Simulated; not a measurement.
# What other settings do to the phonons of Cs3As (model cell, started as anti-ReO3 type)

Aim: a phonon run on Cs3As (model cell, started as anti-ReO3 type) at the usual settings, then tests of other inputs against it.

Program: an electronic-structure code. Level of theory: DFT PBEsol, scalar-relativistic, plane waves, PAW. Results are calculated unless marked as measured.

The structure was built from a prototype and need not be the compound's stable phase.

## (1) Starting point

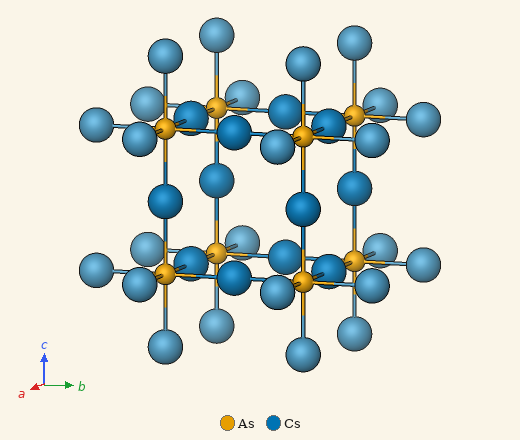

The starting structure, seen slightly off an axis (arsenic orange, caesium blue). Some periodic images of atoms are drawn too.

## (2) Modes at Γ

The cell comes from relaxations at this level that are not shown. The zone centre is the only wavevector solved here; it holds the modes that light can see, as far as symmetry allows. No field response is asked, since the mesh shows no gap.

Input file input.yaml:

```yaml
crystal:
  lattice:
    - [7.0987777481, 0.0, 0.0]
    - [0.0, 7.0987777481, 0.0]
    - [0.0, 0.0, 7.0987777481]
  atoms:
    - { symbol: As, position: [0.0, 0.0, 0.0] }
    - { symbol: Cs, position: [0.5, 0.0, 0.0] }
    - { symbol: Cs, position: [0.0, 0.5, 0.0] }
    - { symbol: Cs, position: [0.0, 0.0, 0.5] }
kpoints:
  mp_grid: { grid: [6, 6, 6] }
hamiltonian:
  xc: pbesol
scf:
  occupations: { method: methfessel_paxton, width: 0.15 }
output:
  eigenvalues: true
phonons:
  method: dfpt
```

Command:

```bash
> dft run input.yaml --threads 4 --pin off --max-ram 7168MiB --backend cpu --events-out ev --progress --plain --runs-dir out
```

Numbers of over 12 decimals in the logs are rounded to 6 here.

The log of the run:

```text
zone centre: on kpoints.mp_grid the ground state, and the responses unless they are solved on pairs of k-points, stand on 64 of the mesh's 216 k-points, reduced under 8 symmetry operations, with k and −k counted as one. Each operation leaves every solved displacement unchanged or reverses it
Engine: dft, aarch64-unknown-linux-gnu
Pseudopotentials: kind: paw
Pseudopotential: As, paw, valence charge 15, recommended cutoff 420 eV (normal), As.paw
Pseudopotential: Cs, paw, valence charge 9, recommended cutoff 420 eV (normal), Cs.paw
Functional definition: PBEsol
  exchange = pbesol_x
  correlation = pbesol_c
Crystal: 4 atoms, lattice volume = 357.726 Å³
Basis set: ecut = 420 eV, 6979 PW (Γ), exchange–correlation on 96×96×96 points (8 copies of the dense FFT grid, shifted against one another)
Bands: 26, of which v1, the nominal top of the filled ones, is band 21 counted from 1 (20 counted from 0)
Symmetry: 48 space group operations
k-points: 64 of 216 (irreducible under 8 space group operations)
Non-local potential: As, projectors of the file, l = 0: 2, l = 1: 2, l = 2: 3, l = 3: 1
Non-local potential: Cs, projectors of the file, l = 0: 3, l = 1: 2, l = 2: 2, l = 3: 2
PAW form: soft (Blöchl's): semilocal exchange-correlation on the pseudo side does not see the compensation charge
PAW frozen core: As, regenerated for the run's functional, and the local potential with it (the file was generated under x = pbe(κ = 0.804, μ = 0.219515), c = pbe(β = 0.066725))
PAW frozen core: Cs, regenerated for the run's functional, and the local potential with it (the file was generated under x = pbe(κ = 0.804, μ = 0.219515), c = pbe(β = 0.066725))
PAW one-centre angular grid: As, 590 points (default); XC on 64 Gauss nodes
PAW one-centre angular grid: Cs, 194 points (default); XC on 64 Gauss nodes
Initial density: superposition of atomic densities (neutral atoms: chi_scale 0, normalization atom), corrected by the library's trained network
Initial wavefunctions: pseudopotential atomic-orbital guess
Functional: x = pbesol(κ = 0.804, μ = 0.123457), c = pbesol(β = 0.046)
SCF iter   1: F=—  HF=-21570.932963 eV  |F-HF|=—  |Δ(HF+E_count)|=         —  Δρ=1.72e-3  dr2=3.07e-2  ethr=1.77e-3  ⟨swp⟩=7.3  Hψ=7710  notcnv=0
preconditioner: auto → LDOS  [metal: Δε(μ)=0.029 eV  Ē_g=8.972 eV  σ=0.150 eV  W_gap=0.16  n_scr=32 (ndim 8)  ℏωp=10.0 eV  f_vac=0.377  D(μ)=5.84/eV (n_scr^D=26)  β→1.0]
SCF iter   2: F=—  HF=-21570.931149 eV  |F-HF|=—  |Δ(HF+E_count)|=   1.81e-3  S|Δr|=    0.00e0  Δρ=6.76e-4  dr2=5.33e-3  ethr=7.31e-5  ⟨swp⟩=3.0  Hψ=3611  notcnv=0
SCF iter   3: F=—  HF=-21570.931686 eV  |F-HF|=—  |Δ(HF+E_count)|=   5.37e-4  S|Δr|=    0.00e0  Δρ=2.84e-4  dr2=6.77e-4  ethr=1.27e-5  ⟨swp⟩=2.0  Hψ=2620  notcnv=0
SCF iter   4: F=—  HF=-21570.931241 eV  |F-HF|=—  |Δ(HF+E_count)|=   4.45e-4  S|Δr|=    0.00e0  Δρ=1.38e-4  dr2=4.83e-4  ethr=1.61e-6  ⟨swp⟩=2.0  Hψ=3033  notcnv=0
SCF iter   5: F=—  HF=-21570.931183 eV  |F-HF|=—  |Δ(HF+E_count)|=   5.84e-5  S|Δr|=    0.00e0  Δρ=5.13e-5  dr2=4.16e-5  ethr=1.15e-6  ⟨swp⟩=3.0  Hψ=3033  notcnv=0
SCF iter   6: F=—  HF=-21570.931193 eV  |F-HF|=—  |Δ(HF+E_count)|=   1.03e-5  S|Δr|=    0.00e0  Δρ=1.40e-5  dr2=5.83e-6  ethr=9.92e-8  ⟨swp⟩=2.0  Hψ=1807  notcnv=0
SCF iter   7: F=—  HF=-21570.931193 eV  |F-HF|=—  |Δ(HF+E_count)|=   2.31e-7  S|Δr|=    0.00e0  Δρ=3.48e-6  dr2=1.03e-7  ethr=1.39e-8  ⟨swp⟩=2.0  Hψ=1902  notcnv=0
SCF iter   8: F=—  HF=-21570.931277 eV  |F-HF|=—  |Δ(HF+E_count)|=   8.42e-5  S|Δr|=    0.00e0  Δρ=9.62e-7  dr2=6.52e-9  ethr=2.46e-10  ⟨swp⟩=3.2  Hψ=2890  notcnv=0
SCF iter   9: F=—  HF=-21570.931277 eV  |F-HF|=—  |Δ(HF+E_count)|=   3.56e-9  S|Δr|=    0.00e0  Δρ=2.11e-7  dr2=2.61e-10  ethr=1.55e-11  ⟨swp⟩=2.5  Hψ=2557  notcnv=0
SCF iter  10: F=-21570.931277 eV  HF=-21570.931277 eV  |F-HF|=1.09e-11  |Δ(HF+E_count)|=  6.18e-11  S|Δr|=    0.00e0  Δρ=5.63e-8  dr2=8.77e-12  ethr=1.00e-12  ⟨swp⟩=6.3  Hψ=9949  notcnv=0
SCF 1 converged in 10 iterations: F = -21570.931277 eV  dr2 = 8.77e-12
  greatest PAW one-centre occupation: 0.999 electrons in one spin orbital (limit 2), on the As atom at site 0 (counted from 0), in its partial waves of l = 2
DFPT response loops at Γ: preconditioner auto → none (partly filled bands, converged f_vac=0.365); β = 0.50; Broyden in place of MSR1
SCF converged after 10 iterations
Stability not checked: this state was not tested for a lower state beside it, because cold or Methfessel-Paxton smearing, or corrected tetrahedra, fill the levels in a way that the test cannot read (fill_not_monotonic; see scf.lower_state_search)
Free energy (F): -21570.931277 eV
Harris-Foulkes:  -21570.931277 eV  (|F-HF|=1.09e-11)
Internal energy: -21570.923118 eV  (E = F + TS)
E sigma→0 (E₀):  -21570.929237 eV
Entropy (-TS):   -0.008159 eV (-2.040 meV/atom)
Fermi energy:    2.398659 eV
--- Per-component energies (eV) ---
  E_band       = -574.028084
  E_kinetic    = 529.414671
  E_local      = -4712.061933  (includes V_loc(G=0)·N_el)
  E_nonlocal   = -574.786691
  E_hartree    = 2236.521057
  E_xc         = -595.263212
  E_vxc        = -455.618053  (∫ρ·V_xc dr)
  E_paw        = -16743.443365  (= ΣΔE_a)
  E_vpaw       = 165.981840  (= ΣTr[D̂ρ^β])
  E_aug_tail   = 0.000004  (compensation charges beyond the density's cutoff)
  E_ewald      = -1712.702557
  E_core_change = 1.398909  (= ΣΔE_core)
  E_smearing   = -0.008159  (= −TS)
  E_closure    = 0.000000  (closes the sum)
  Σ components = -21570.931277   (vs F -21570.931277, Δ=0.00e0)
--- Band table (eV; the first three rows and the last of 64) ---
  k-point 0: bands = [... 17 lower, -6.3945, 1.7133, 2.4623, 2.4623, 2.4623, 3.6780, 3.6780, 4.2842, ... 1 higher]
  k-point 1: bands = [... 17 lower, -6.2652, 1.7458, 2.2775, 2.4270, 2.4270, 3.6053, 3.8025, 4.3140, ... 1 higher]
  k-point 2: bands = [... 17 lower, -6.0525, 1.5830, 2.3109, 2.3628, 2.3628, 3.2400, 4.1374, 4.3403, ... 1 higher]
  k-point 63: bands = [... 17 lower, -5.4610, 1.2839, 1.2839, 1.2839, 3.0603, 4.1358, 4.1358, 4.1358, ... 1 higher]
--- Phonons (Γ-DFPT): 3 representative perturbations + reference, on 64 of 216 k-points (Σ response iterations 9) ---
  k mesh reduced under 8 symmetry operations, with k and −k counted as one. Each operation leaves every solved displacement unchanged or reverses it
  ASR residual: 1.294e-4 → 0.000e0 eV/Å²; symmetrization residual: 4.762e-6 eV/Å²
  ASR residual per site (eV/Å²): 1.29e-4 6.12e-6 6.12e-6 6.12e-6
  Γ frequencies (cm⁻¹): 0.00 0.00 0.00 11.64 11.64 11.64 27.34 27.34 27.34 88.50 88.50 88.50
  non-analytic LO–TO correction: not included (Born effective charges unavailable; polar crystals: no LO–TO splitting at Γ)
```

Elapsed: 55 s, on 4 threads of Arm Neoverse V2, shared host; peak memory 2.6 GiB.

This step gave:

| Property | Result |
| --- | --- |
| volume per atom | 89.43 Å³ |
| gap on the k-mesh | 0 eV |
| sum-rule residual before enforcement | 1.29e-4 eV/Å² |
| point group | m-3m |
| highest optical mode at the zone centre (no LO-TO term) | 88.5 cm⁻¹ |
| lowest optical zone-centre mode | 11.64 cm⁻¹ |

Patterns of degenerate modes are one choice out of their space. Modes at Γ, with each element's share of the kinetic energy:

| mode | frequency (cm⁻¹) | symmetry | As % | Cs % |
| --- | --- | --- | --- | --- |
| 1 | 0.0 | acoustic | 16 | 84 |
| 2 | 0.0 | acoustic | 16 | 84 |
| 3 | 0.0 | acoustic | 16 | 84 |
| 4 | 11.6 | T2u | 0 | 100 |
| 5 | 11.6 | T2u | 0 | 100 |
| 6 | 11.6 | T2u | 0 | 100 |
| 7 | 27.3 | T1u | 31 | 69 |
| 8 | 27.3 | T1u | 31 | 69 |
| 9 | 27.3 | T1u | 31 | 69 |
| 10 | 88.5 | T1u | 53 | 47 |
| 11 | 88.5 | T1u | 53 | 47 |
| 12 | 88.5 | T1u | 53 | 47 |

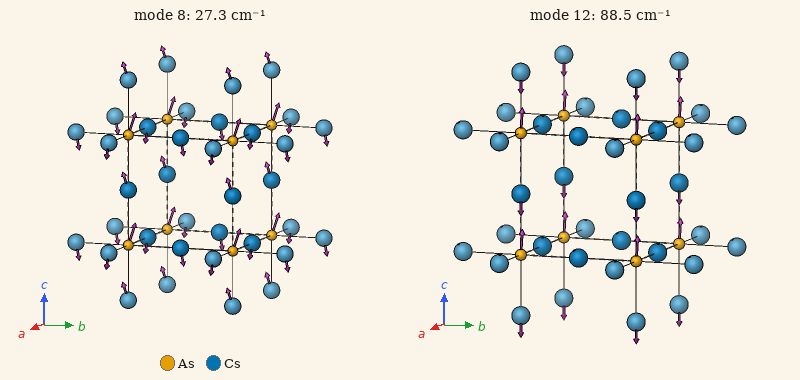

Displacement patterns of modes 8 and 12 at Γ; arrows are exaggerated. Some periodic images of atoms are drawn too.

Before it was imposed, the acoustic sum rule was missed by 1.3e-4 eV/Å². Small misses are needed for a sound result but don't prove that mesh and cutoff are converged. The lowest optical mode is real, 11.6 cm⁻¹.

## (3) Test: three SCF iterations

The change under test: three SCF iterations. The ground state may not be reached.

Edit input.yaml of step 2 so:

```diff
@@ -16,2 +16,3 @@
   occupations: { method: methfessel_paxton, width: 0.15 }
+  max_iter: 3
 output:
```

The log of the run:

```text
zone centre: on kpoints.mp_grid the ground state, and the responses unless they are solved on pairs of k-points, stand on 64 of the mesh's 216 k-points, reduced under 8 symmetry operations, with k and −k counted as one. Each operation leaves every solved displacement unchanged or reverses it
[... 7 set-up lines as in the run before ...]
Crystal: 4 atoms, lattice volume = 357.726 Å³
Basis set: ecut = 420 eV, 6979 PW (Γ), exchange–correlation on 96×96×96 points (8 copies of the dense FFT grid, shifted against one another)
Bands: 26, of which v1, the nominal top of the filled ones, is band 21 counted from 1 (20 counted from 0)
[... 1 set-up line as in the run before ...]
k-points: 64 of 216 (irreducible under 8 space group operations)
[... 10 set-up lines as in the run before ...]
SCF iter   1: F=—  HF=-21570.931968 eV  |F-HF|=—  |Δ(HF+E_count)|=         —  Δρ=1.75e-3  dr2=3.21e-2  ethr=1.77e-3  ⟨swp⟩=6.5  Hψ=18393  notcnv=0
preconditioner: auto → LDOS  [metal: Δε(μ)=0.030 eV  Ē_g=8.972 eV  σ=0.150 eV  W_gap=0.17  n_scr=32 (ndim 8)  ℏωp=10.0 eV  f_vac=0.377  D(μ)=5.82/eV (n_scr^D=26)  β→1.0]
SCF iter   2: F=—  HF=-21570.931170 eV  |F-HF|=—  |Δ(HF+E_count)|=   7.98e-4  S|Δr|=    0.00e0  Δρ=6.32e-4  dr2=4.44e-3  ethr=7.64e-5  ⟨swp⟩=5.7  Hψ=9605  notcnv=0
SCF iter   3: F=—  HF=-21570.931751 eV  |F-HF|=—  |Δ(HF+E_count)|=   5.80e-4  S|Δr|=    0.00e0  Δρ=2.73e-4  dr2=6.90e-4  ethr=1.06e-5  ⟨swp⟩=4.8  Hψ=7556  notcnv=0
Error: did not converge after 3 iterations: onsite_residual = 1.26e-3 (threshold 1.00e-11), under the density mixer `msr1`, which `scf.mixing.algorithm: auto` chose by the deck's other keys (type `scf.mixing.algorithm: msr1` to keep it); raise `scf.max_iter`, which need not help a stalled SCF, or adjust the mixing (`scf.mixing`) or, under a smearing, its width (`scf.occupations.width`, in either direction: another width is another result); this SCF holds its density and magnetisation to the symmetry operations that it keeps, and cannot end on a state that breaks one of them: if the state sought breaks one, re-run with `crystal.symmetry.detect: [rest of the remark cut]
```

Elapsed: 6.8 s, on 4 threads; peak memory 0.89 GiB.

The run stopped without converging, so none of its numbers is a property of the system.

The fault put into the input: too few SCF iterations.

## (4) Test: a typed displacement of 0.0005 Å

The change under test: a typed displacement of 0.0005 Å. A short step drowns in force noise and a long one picks up anharmonic terms. Against the base run the input also has finite displacements, to which this key belongs, in place of linear response, in the unit cell.

Edit input.yaml of step 3 so:

```diff
@@ -16,3 +16,2 @@
   occupations: { method: methfessel_paxton, width: 0.15 }
-  max_iter: 3
 output:
@@ -20,2 +19,4 @@
 phonons:
-  method: dfpt
+  method: fd
+  supercell: [1, 1, 1]
+  amplitude: 0.0005
```

The log of the run:

```text
[...]
Crystal: 4 atoms, lattice volume = 357.726 Å³
Basis set: ecut = 420 eV, 6979 PW (Γ), exchange–correlation on 96×96×96 points (8 copies of the dense FFT grid, shifted against one another)
Bands: 26, of which v1, the nominal top of the filled ones, is band 21 counted from 1 (20 counted from 0)
[... 1 set-up line as in the run before ...]
k-points: 20 of 216
[...]
SCF iter   1: F=—  HF=-21570.933267 eV  |F-HF|=—  |Δ(HF+E_count)|=         —  Δρ=1.72e-3  dr2=3.11e-2  ethr=1.77e-3  ⟨swp⟩=7.5  Hψ=2461  notcnv=0
[...]
SCF iter  11: F=-21570.931277 eV  HF=-21570.931277 eV  |F-HF|=3.64e-12  |Δ(HF+E_count)|=  1.46e-11  S|Δr|=    0.00e0  Δρ=1.48e-8  dr2=1.80e-12  ethr=1.00e-12  ⟨swp⟩=7.3  Hψ=2368  notcnv=0
SCF 1 converged in 11 iterations: F = -21570.931277 eV  dr2 = 1.80e-12
[...]
Symmetry: 6 space group operations
k-points: 32 of 216 (time reversal used)
[...]
iter 1 solved again at ethr=5.83e-9 eV; its pass at ethr=3.10e-3 eV (dr2=2.45e-6 eV) is discarded
[...]
SCF iter   8: F=-21570.931277 eV  HF=-21570.931277 eV  |F-HF|=1.09e-11  |Δ(HF+E_count)|=  3.64e-12  S|Δr|=    0.00e0  Δρ=3.91e-9  dr2=1.34e-13  ethr=1.00e-12  ⟨swp⟩=5.0  Hψ=2981  notcnv=0
SCF 2 converged in 8 iterations: F = -21570.931277 eV  dr2 = 1.34e-13
Symmetry: 2 space group operations
k-points: 68 of 216 (time reversal used)
[...]
SCF iter   7: F=-21570.931277 eV  HF=-21570.931277 eV  |F-HF|=0.00e0  |Δ(HF+E_count)|=  7.28e-12  S|Δr|=    0.00e0  Δρ=4.32e-9  dr2=1.59e-13  ethr=1.00e-12  ⟨swp⟩=3.1  Hψ=7459  notcnv=0
SCF 3 converged in 7 iterations: F = -21570.931277 eV  dr2 = 1.59e-13
SCF converged after 11 iterations
[...]
Free energy (F): -21570.931277 eV
[...]
Internal energy: -21570.923118 eV  (E = F + TS)
E sigma→0 (E₀):  -21570.929237 eV
Entropy (-TS):   -0.008159 eV (-2.040 meV/atom)
Fermi energy:    2.398659 eV
[...]
--- Band table (eV; the first three rows and the last of 20) ---
  k-point 0: bands = [... 17 lower, -6.3945, 1.7133, 2.4623, 2.4623, 2.4623, 3.6780, 3.6780, 4.2842, ... 1 higher]
  k-point 1: bands = [... 17 lower, -6.2652, 1.7458, 2.2775, 2.4270, 2.4270, 3.6053, 3.8025, 4.3140, ... 1 higher]
  k-point 2: bands = [... 17 lower, -6.0525, 1.5830, 2.3109, 2.3628, 2.3628, 3.2400, 4.1374, 4.3403, ... 1 higher]
  k-point 19: bands = [... 17 lower, -5.4610, 1.2839, 1.2839, 1.2839, 3.0603, 4.1358, 4.1358, 4.1358, ... 1 higher]
--- Phonons: 2 displaced members + reference (amplitude 0.0005 Å, Σ member SCF iterations 15) ---
  symmetry images taken by strict's conditions (phonons.symmetry_images: auto; settled by no image being taken that strict refuses)
  ASR residual: 2.869e-4 → 0.000e0 eV/Å²; symmetrization residual: 2.240e-4 eV/Å²
  largest component of a force at the reference: 6.8e-30 eV/Å
  ASR residual per site (eV/Å²): 2.57e-4 2.87e-4 2.87e-4 2.87e-4
[...]
density of states and harmonic sums: on the 9×9×9 q-mesh, interpolated from the force constants of a 1×1×1 supercell (no non-analytic term)
  largest difference from the sums on the solved wave vectors: F 8.81e-1 eV, S 1.14e-3 and C_V 2.58e-4 eV/K
  zero-point energy: 0.027911 eV/cell   skipped modes (ω ≤ 0): 3   left out of the sums: 3.43e-4 of the cell's modes: C_V's classical limit lies that fraction below 3 k_B per atom; for a crystal, a wire or a layer, F and S can be off by more, and a phonons.interpolated_qmesh denser along its periods is the remedy for the sampling
```

Elapsed: 20 s, on 4 threads; peak memory 0.94 GiB.

Numbers from this step:

| Quantity | Value |
| --- | --- |
| sum-rule residual before enforcement | 2.87e-4 eV/Å² |
| highest optical mode at the zone centre (no LO-TO term) | 88.49 cm⁻¹ |
| lowest optical zone-centre mode | 11.63 cm⁻¹ |

Patterns of degenerate modes are one choice out of their space. The modes at Γ (shares of kinetic energy by element, %):

(Unchanged from step 2.)

With finite displacements and a typed displacement of 0.0005 Å in place of linear response, the modes at Γ move by less than 0.1 cm⁻¹.

## (5) What came out

- highest optical mode at the zone centre (no LO-TO term), base: 88.5 cm⁻¹
- lowest optical zone-centre mode, base: 11.6 cm⁻¹
- highest optical mode at the zone centre (no LO-TO term), a typed displacement of 0.0005 Å: 88.5 cm⁻¹
- lowest optical zone-centre mode, a typed displacement of 0.0005 Å: 11.6 cm⁻¹

With three SCF iterations the run did not converge: too few SCF iterations. With finite displacements and a typed displacement of 0.0005 Å in place of linear response, the modes at Γ move by less than 0.1 cm⁻¹. With no gap, or one that is small against the smearing, the frequencies hang on the k mesh and the smearing, most of all near Kohn anomalies. An optical mode within 15 cm⁻¹ of zero is at the mercy of small errors in the force constants, and even its sign is uncertain. Spin-orbit coupling is left out, which can matter for the heavy elements here. The starting cell was built on a prototype and not taken from a measurement, so the phase need not exist. These are harmonic frequencies at zero temperature: anharmonic shifts, linewidths and thermal expansion are left out.

[Logs are printed without paths, hosts, clocks, repeated set-up lines and the standing remarks that a program may print on its own settings, such as how far it seeks lower states.]

[Hosts, paths, dates, database ids (printed as entryN), source tags and the programs' standing remarks are cut or masked in the printed files.]
